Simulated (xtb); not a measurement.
**GFN2-xTB run of CH7B2NO (SMILES COBBN)**

We compute a geometry optimisation of CH7B2NO. 

The results are computed with xtb 6.7.1.

**1. The system as given**

CH7B2NO has 12 atoms, charge 0, and is taken as a singlet. As SMILES, `COBBN`. All atoms were displaced at random from a relaxed shape. The run starts from this shape.

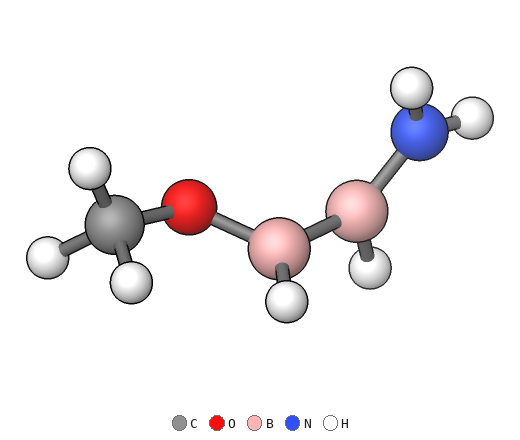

Viewed from a chosen angle; carbon grey, oxygen red, boron pink, nitrogen blue, hydrogen white.

**2. A structure relaxation at GFN2-xTB**

File xtb.inp:

```
$chrg 0
$spin 0
$end
```

File struc.xyz:

```xyz
12

C     -2.01714    -0.79087     0.66635
O     -0.91428    -0.43928    -0.17230
B      0.36008    -0.34054     0.35275
B      1.43688     0.22876    -0.69044
N      1.82652     1.53112    -1.01912
H     -2.77314    -0.08321     0.88290
H     -2.50524    -1.77619     0.14880
H     -1.75682    -1.11521     1.75657
H      0.45841    -0.63387     1.48066
H      2.18408    -0.69907    -1.35160
H      2.57016     1.83060    -1.52418
H      1.28820     2.24898    -0.53884
```

Started as:

```sh
xtb struc.xyz -I xtb.inp -o vtight --gfn2 -P 1 > xtb.out
```

Output:

```text
* xtb version 6.7.1
   ID    Z sym.   atoms
    1    6 C      1
    2    8 O      2
    3    5 B      3, 4
    4    7 N      5
    5    1 H      6-12

           -------------------------------------------------
          |                Calculation Setup                |
           -------------------------------------------------

          program call               : xtb struc.xyz -I xtb.inp -o vtight --gfn2 -P 1
          coordinate file            : struc.xyz
          omp threads                :                     1

           -------------------------------------------------
          |                 G F N 2 - x T B                 |
           -------------------------------------------------

      * Hamiltonian:
        H0-scaling (s, p, d)           1.850000    2.230000    2.230000
        zeta-weighting                 0.500000
      * Dispersion:
        s8                             2.700000
        a1                             0.520000
        a2                             5.000000
        s9                             5.000000
      * Repulsion:
        kExp                           1.500000    1.000000
        rExp                           1.000000
      * Coulomb:
        alpha                          2.000000
        third order                    shell-resolved
        anisotropic                    true
        a3                             3.000000
        a5                             4.000000
        cn-shift                       1.200000
        cn-exp                         4.000000
        max-rad                        5.000000

          ...................................................
          :                      SETUP                      :
          :.................................................:
          :  # basis functions                  27          :
          :  # atomic orbitals                  27          :
          :  # shells                           17          :
          :  # electrons                        28          :
          :  max. iterations                   250          :
          :  Hamiltonian                  GFN2-xTB          :
          :  restarted?                      false          :
          :  GBSA solvation                  false          :
          :  PC potential                    false          :
          :  electronic temp.          300.0000000     K    :
          :  accuracy                    1.0000000          :
          :  -> integral cutoff          0.2500000E+02      :
          :  -> integral neglect         0.1000000E-07      :
          :  -> SCF convergence          0.1000000E-05 Eh   :
          :  -> wf. convergence          0.1000000E-03 e    :
          :  Broyden damping             0.4000000          :
          :  net charge                          0          :
          :  unpaired electrons                  0          :
          ...................................................

 iter      E             dE          RMSdq      gap      omega  full diag
   1    -15.1933144 -0.151933E+02  0.921E+00    4.26       0.0  T
   2    -15.3021412 -0.108827E+00  0.577E+00    4.13       1.0  T
   3    -15.3038137 -0.167247E-02  0.206E+00    4.44       1.0  T
[... 9 lines of this table left out ...]
  13    -15.3163178 -0.434214E-09  0.129E-04    4.43     224.2  T

   *** convergence criteria satisfied after 13 iterations ***

         #    Occupation            Energy/Eh            Energy/eV
      -------------------------------------------------------------
         1        2.0000           -0.6719437             -18.2845
       ...           ...                  ...                  ...
         8        2.0000           -0.4975644             -13.5394
         9        2.0000           -0.4549746             -12.3805
        10        2.0000           -0.4295446             -11.6885
[... 8 lines of this table left out ...]
        19                          0.0782120               2.1283
       ...                                ...                  ...
        27                          0.6289478              17.1145
      -------------------------------------------------------------
                  HL-Gap            0.1629493 Eh            4.4341 eV
             Fermi-level           -0.2762641 Eh           -7.5175 eV

 SCC (total)                   0 d,  0 h,  0 min,  0.004 sec
 SCC setup                      ...        0 min,  0.000 sec (  1.908%)
 Dispersion                     ...        0 min,  0.000 sec (  1.154%)
 classical contributions        ...        0 min,  0.000 sec (  0.374%)
 integral evaluation            ...        0 min,  0.001 sec ( 15.881%)
 iterations                     ...        0 min,  0.002 sec ( 51.830%)
 molecular gradient             ...        0 min,  0.001 sec ( 27.508%)
 printout                       ...        0 min,  0.000 sec (  1.177%)

[... 3 lines left out ...]
         :: total energy             -15.165263124886 Eh    ::
[... 39 lines left out ...]
          :   energy convergence         0.1000000E-06 Eh   :
          :   grad. convergence          0.2000000E-03 Eh/α :
[... 26 lines left out ...]
 * total energy  :   -15.1652631 Eh     change       -0.2208989E-09 Eh
[... 16 lines left out ...]
 * total energy  :   -15.1945582 Eh     change       -0.2929505E-01 Eh
[... 16 lines left out ...]
 * total energy  :   -15.1996164 Eh     change       -0.5058253E-02 Eh
[... 16 lines left out ...]
 * total energy  :   -15.2009135 Eh     change       -0.1297072E-02 Eh
[... 18 lines left out ...]
 * total energy  :   -15.2010530 Eh     change       -0.1395410E-03 Eh
[... 18 lines left out ...]
 * total energy  :   -15.2011194 Eh     change       -0.6631685E-04 Eh
[... 16 lines left out ...]
 * total energy  :   -15.2011346 Eh     change       -0.1528505E-04 Eh
[... 16 lines left out ...]
 * total energy  :   -15.2011409 Eh     change       -0.6245841E-05 Eh
[... 16 lines left out ...]
 * total energy  :   -15.2011442 Eh     change       -0.3262706E-05 Eh
[... 15 lines left out ...]
 * total energy  :   -15.2011457 Eh     change       -0.1518379E-05 Eh
[... 16 lines left out ...]
 * total energy  :   -15.2011473 Eh     change       -0.1612692E-05 Eh
[... 16 lines left out ...]
 * total energy  :   -15.2011484 Eh     change       -0.1117179E-05 Eh
[... 15 lines left out ...]
 * total energy  :   -15.2011492 Eh     change       -0.7523052E-06 Eh
[... 15 lines left out ...]
 * total energy  :   -15.2011495 Eh     change       -0.3766386E-06 Eh
[... 15 lines left out ...]
 * total energy  :   -15.2011497 Eh     change       -0.1943066E-06 Eh
[... 15 lines left out ...]
 * total energy  :   -15.2011498 Eh     change       -0.6220824E-07 Eh
[... 4 lines left out ...]
   *** GEOMETRY OPTIMIZATION CONVERGED AFTER 16 ITERATIONS ***
[... 2 lines left out ...]
 total energy gain   :        -0.0358867 Eh      -22.5192 kcal/mol
[... 15 lines left out ...]
 final structure:
[... 37 lines left out ...]
          |                Final Singlepoint                |
[... 18 lines left out ...]
          :  -> SCF convergence          0.1000000E-05 Eh   :
          :  -> wf. convergence          0.1000000E-03 e    :
[... 10 lines left out ...]
   *** convergence criteria satisfied after 3 iterations ***
[... 16 lines left out ...]
 SCC (total)                   0 d,  0 h,  0 min,  0.002 sec
 SCC setup                      ...        0 min,  0.000 sec (  1.702%)
 Dispersion                     ...        0 min,  0.000 sec (  0.868%)
 classical contributions        ...        0 min,  0.000 sec (  0.370%)
 integral evaluation            ...        0 min,  0.000 sec ( 20.632%)
 iterations                     ...        0 min,  0.001 sec ( 26.291%)
 molecular gradient             ...        0 min,  0.001 sec ( 47.713%)
 printout                       ...        0 min,  0.000 sec (  2.125%)

         :::::::::::::::::::::::::::::::::::::::::::::::::::::
         ::                     SUMMARY                     ::
         :::::::::::::::::::::::::::::::::::::::::::::::::::::
         :: total energy             -15.201149789565 Eh    ::
         :: gradient norm              0.000105885035 Eh/a0 ::
         :: HOMO-LUMO gap              4.588100501145 eV    ::
         ::.................................................::
         :: SCC energy               -15.362376795295 Eh    ::
         :: -> isotropic ES            0.058435819153 Eh    ::
         :: -> anisotropic ES          0.007936272469 Eh    ::
         :: -> anisotropic XC          0.000986143926 Eh    ::
         :: -> dispersion             -0.004921813036 Eh    ::
         :: repulsion energy           0.161227005729 Eh    ::
         :: add. restraining           0.000000000000 Eh    ::
         :: total charge              -0.000000000000 e     ::
         :::::::::::::::::::::::::::::::::::::::::::::::::::::

           -------------------------------------------------
          |                Property Printout                |
           -------------------------------------------------

    * Orbital Energies and Occupations

         #    Occupation            Energy/Eh            Energy/eV
      -------------------------------------------------------------
         1        2.0000           -0.6768943             -18.4192
         2        2.0000           -0.6145873             -16.7238
         3        2.0000           -0.5881182             -16.0035
[... 21 lines of this table left out ...]
        25                          0.4614055              12.5555
       ...                                ...                  ...
        27                          0.5371619              14.6169
      -------------------------------------------------------------
                  HL-Gap            0.1686096 Eh            4.5881 eV
             Fermi-level           -0.2634643 Eh           -7.1692 eV

     #   Z          covCN         q      C6AA      α(0)
     1   6 C        3.639     0.033    20.372     6.492
     2   8 O        1.638    -0.307    19.134     5.905
     3   5 B        2.685     0.251    17.755     7.078
[... 8 lines of this table left out ...]
    12   1 H        0.860     0.148     1.412     1.862

 Mol. C6AA /au·bohr⁶  :       1215.678792
 Mol. C8AA /au·bohr⁸  :      27151.659839
 Mol. α(0) /au        :         53.768730

Wiberg/Mayer (AO) data.
largest (>0.10) Wiberg bond orders for each atom

 ---------------------------------------------------------------------------
     #   Z sym  total        # sym  WBO       # sym  WBO       # sym  WBO
 ---------------------------------------------------------------------------
     1   6 C    3.956 --     2 O    0.986     6 H    0.978     7 H    0.977
                             8 H    0.977
     2   8 O    2.336 --     3 B    1.297     1 C    0.986
     3   5 B    3.290 --     2 O    1.297     4 B    0.980     9 H    0.940
     4   5 B    3.418 --     5 N    1.440     3 B    0.980    10 H    0.954
[... 7 lines of this table left out ...]
    12   1 H    0.978 --     5 N    0.965
 ---------------------------------------------------------------------------

Topologies differ in total number of bonds
Writing topology from bond orders to xtbtopo.mol

molecular dipole:
                 x           y           z       tot (Debye)
 q only:       -0.080       0.451       0.056
   full:       -0.268       0.595       0.135       1.694
molecular quadrupole (traceless):
                xx          xy          yy          xz          yz          zz
 q only:        1.185       3.939       1.427      -2.241      -1.569      -2.612
  q+dip:        0.125       4.943       2.548      -3.563      -2.332      -2.673
   full:        0.275       5.082       2.908      -3.013      -1.974      -3.182

           -------------------------------------------------
          |                Geometry Summary                 |
           -------------------------------------------------

      molecular mass/u    :       70.6944854
   center of mass at/Å    :        0.0593333       0.0310826      -0.1426633
  moments of inertia/u·Å² :        0.2474089E+02   0.2428447E+03   0.2516182E+03
rotational constants/cm⁻¹ :        0.6813671E+00   0.6941734E-01   0.6699687E-01

 * 10 selected distances

     #   Z          #   Z                                           value/Å
     1   6 C        2   8 O                                       1.4042596 (max)
     2   8 O        3   5 B                                       1.3369596
     4   5 B        5   7 N                                       1.3854541
     1   6 C        6   1 H                                       1.0934808
     1   6 C        7   1 H                                       1.0932753
     1   6 C        8   1 H                                       1.0947820
     3   5 B        9   1 H                                       1.1994566
     4   5 B       10   1 H                                       1.1817199
     5   7 N       11   1 H                                       1.0077479
     5   7 N       12   1 H                                       1.0067622 (min)

 * 6 distinct bonds (by element types)

   Z      Z             #   av. dist./Å        max./Å        min./Å
   1 H    5 B           2     1.1905883     1.1994566     1.1817199
   1 H    6 C           3     1.0938460     1.0947820     1.0932753
   1 H    7 N           2     1.0072551     1.0077479     1.0067622
   5 B    7 N           1     1.3854541     1.3854541     1.3854541
   5 B    8 O           1     1.3369596     1.3369596     1.3369596
   6 C    8 O           1     1.4042596     1.4042596     1.4042596

optimized geometry written to: xtbopt.xyz

           -------------------------------------------------
          | TOTAL ENERGY              -15.201149789565 Eh   |
          | GRADIENT NORM               0.000105885035 Eh/α |
          | HOMO-LUMO GAP               4.588100501145 eV   |
           -------------------------------------------------

------------------------------------------------------------------------
------------------------------------------------------------------------
 total:
 * wall-time:     0 d,  0 h,  0 min,  0.050 sec
 *  cpu-time:     0 d,  0 h,  0 min,  0.050 sec
 * ratio c/w:     1.000 speedup
 SCF:
 * wall-time:     0 d,  0 h,  0 min,  0.004 sec
 *  cpu-time:     0 d,  0 h,  0 min,  0.004 sec
 * ratio c/w:     1.000 speedup
 ANC optimizer:
 * wall-time:     0 d,  0 h,  0 min,  0.041 sec
 *  cpu-time:     0 d,  0 h,  0 min,  0.041 sec
 * ratio c/w:     1.000 speedup
```

Standard error:

```text
normal termination of xtb
```

Run time: 0.07 s. Hardware: 1 thread of Intel Xeon 6975P-C (Granite Rapids), shared host.

The path in brief:

| step | energy from the first frame kept (eV) |
| --- | --- |
| 0 | 0.0000 |
| 1 | -0.7972 |
| 2 | -0.9348 |
| 3 | -0.9701 |
| 4 | -0.9739 |
| 5 | -0.9757 |
| 6 | -0.9761 |
| 7 | -0.9763 |
| 8 | -0.9764 |
| 9 | -0.9764 |
| 10 | -0.9765 |
| 11 | -0.9765 |
| 12 | -0.9765 |
| 13 | -0.9765 |
| 14 | -0.9765 |
| 15 | -0.9765 |

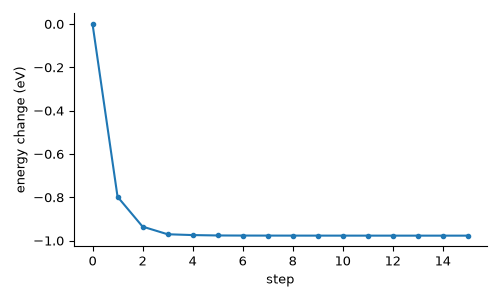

Energy along the run.

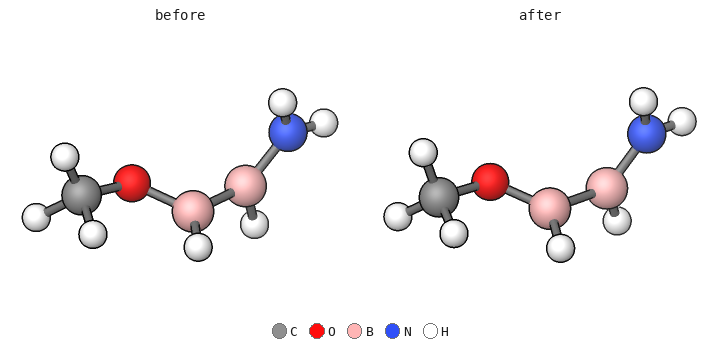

Before and after, at one scale.

After the run. Bond lengths: C1–O2 1.404 Å, O2–B3 1.337 Å, B3–B4 1.680 Å, B4–N5 1.385 Å, C1–H6 1.093 Å, C1–H7 1.093 Å, C1–H8 1.095 Å, B3–H9 1.199 Å, B4–H10 1.182 Å, N5–H11 1.008 Å, N5–H12 1.007 Å. Some angles: C1–O2–B3 124.8°, O2–B3–B4 120.7°, B3–B4–N5 123.0°, O2–C1–H6 108.9°, O2–C1–H7 108.9°, O2–C1–H8 111.8°, O2–B3–H9 117.6°, B4–B3–H9 121.6°, B3–B4–H10 122.0°, N5–B4–H10 115.0°.

**3. Summary of results**

At GFN2-xTB:

| quantity | value |
| --- | --- |
| total energy at the end | -15.20115 Eh |
| dipole moment | 1.69 D |
| HOMO energy | -9.46 eV |
| LUMO energy | -4.88 eV |
| HOMO–LUMO gap | 4.59 eV |
| dispersion energy | -12.92 kJ/mol |
| mean polarisability (D4 model) | 53.8 bohr³ |

**Reading.** At the final geometry: Bond lengths: C1–O2 1.404 Å, O2–B3 1.337 Å, B3–B4 1.680 Å, B4–N5 1.385 Å, C1–H6 1.093 Å, C1–H7 1.093 Å, C1–H8 1.095 Å, B3–H9 1.199 Å, B4–H10 1.182 Å, N5–H11 1.008 Å, N5–H12 1.007 Å. Some angles: C1–O2–B3 124.8°, O2–B3–B4 120.7°, B3–B4–N5 123.0°, O2–C1–H6 108.9°, O2–C1–H7 108.9°, O2–C1–H8 111.8°, O2–B3–H9 117.6°, B4–B3–H9 121.6°, B3–B4–H10 122.0°, N5–B4–H10 115.0°. The optimisation took 16 steps and changed the energy by -0.977 eV.
